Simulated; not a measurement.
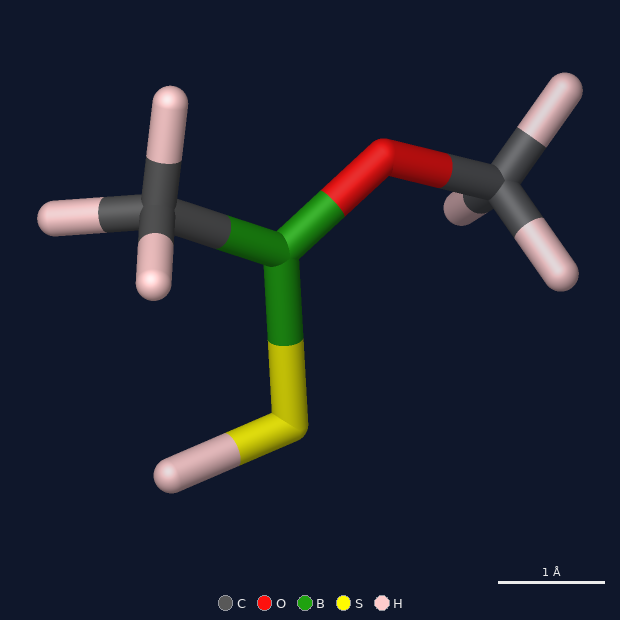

Starting geometry of the run.

Input file:

```yaml
crystal:
  periodic: [false, false, false]
  atoms:
    - {symbol: C, position_ang: [-2.030741, 0.275503, 0.265374]}
    - {symbol: O, position_ang: [-0.844709, -0.483167, 0.379116]}
    - {symbol: B, position_ang: [0.354943, -0.031531, -0.052420]}
    - {symbol: C, position_ang: [1.616934, -0.943761, 0.117486]}
    - {symbol: S, position_ang: [0.443284, 1.630575, -0.815684]}
    - {symbol: H, position_ang: [-2.845878, -0.318263, 0.677935]}
    - {symbol: H, position_ang: [-1.951320, 1.212224, 0.824826]}
    - {symbol: H, position_ang: [-2.249758, 0.505757, -0.781457]}
    - {symbol: H, position_ang: [2.088274, -1.150203, -0.848012]}
    - {symbol: H, position_ang: [2.375676, -0.454427, 0.735634]}
    - {symbol: H, position_ang: [1.357669, -1.896171, 0.583517]}
    - {symbol: H, position_ang: [1.762629, 1.598264, -1.052214]}
basis:
  gaussian: {orbitals: "6-31G*"}
hamiltonian: {xc: {name: r2SCAN}}
md: {timestep: 0.5 fs, n_steps: 30, ensemble: nve, temperature: 1000, initial_velocities: maxwell_boltzmann, seed: 269}
```

Command:

```sh
dft run in.yaml --threads 4 --pin off --events-out ev --progress --plain --max-ram 10444MiB
```

What the program printed (its end):

```
mean field -15744.17671010 eV, -578.5878223099 hartree, gradient 1.5e-5 eV, S^2 0.000000; 1 other end points of the search recorded, 0 dependent functions left out
the calculation of the forces begins
reference -15744.17671816 eV, -578.5878226062 hartree; 24, 24 occupied and 69, 69 virtual orbitals, 1136 factors
md step    30: t =    15.00 fs  T =   516.8 K  F+E_penalty+E_count = -15744.17671010 eV  E_kin = 0.668065 eV  conserved = -15743.50864551 eV  (30 SCF iters)
Total energy: -15744.17671816 eV, -578.5878226062 hartree
Atom 0 at    -2.078055     0.274235     0.350024 Å, force    -0.432519    -0.390597    -0.752632 eV/Å
Atom 1 at    -0.845000    -0.451427     0.270457 Å, force    -0.416907    -0.532468     0.289223 eV/Å
Atom 2 at     0.402932    -0.132940    -0.097211 Å, force     0.166952     1.232301    -0.060739 eV/Å
Atom 3 at     1.664612    -1.092324     0.222618 Å, force    -1.037631     2.151845     0.059924 eV/Å
Atom 4 at     0.424838     1.700598    -0.840847 Å, force     0.768633    -1.187227     0.365240 eV/Å
Atom 5 at    -2.709751    -0.369746     1.049889 Å, force     0.435095     1.260349    -1.047921 eV/Å
Atom 6 at    -1.950401     1.320647     0.659247 Å, force     0.285843    -0.261302     0.750465 eV/Å
Atom 7 at    -2.528166     0.437040    -0.680089 Å, force     0.245646    -0.903984     0.925417 eV/Å
Atom 8 at     2.215290    -1.261935    -0.660347 Å, force     0.805054    -0.402955    -1.434781 eV/Å
Atom 9 at     2.327759    -0.448706     0.810690 Å, force     0.161632    -0.161448     0.374560 eV/Å
Atom 10 at     1.499762    -2.030996     0.717186 Å, force    -0.466488    -0.426420     0.411621 eV/Å
Atom 11 at     1.755129     1.992863    -1.012404 Å, force    -0.515309    -0.378094     0.119622 eV/Å
Dipole moment:    -0.016581    -0.134918     0.132025 e Å
```

The calculation finished and met its thresholds.

Run time: the calculation behind this (12 atoms in its input) took 34 s (wall time) on 4 threads of AMD EPYC 9B14. The host was shared, so the time is rough. The program was a development build.
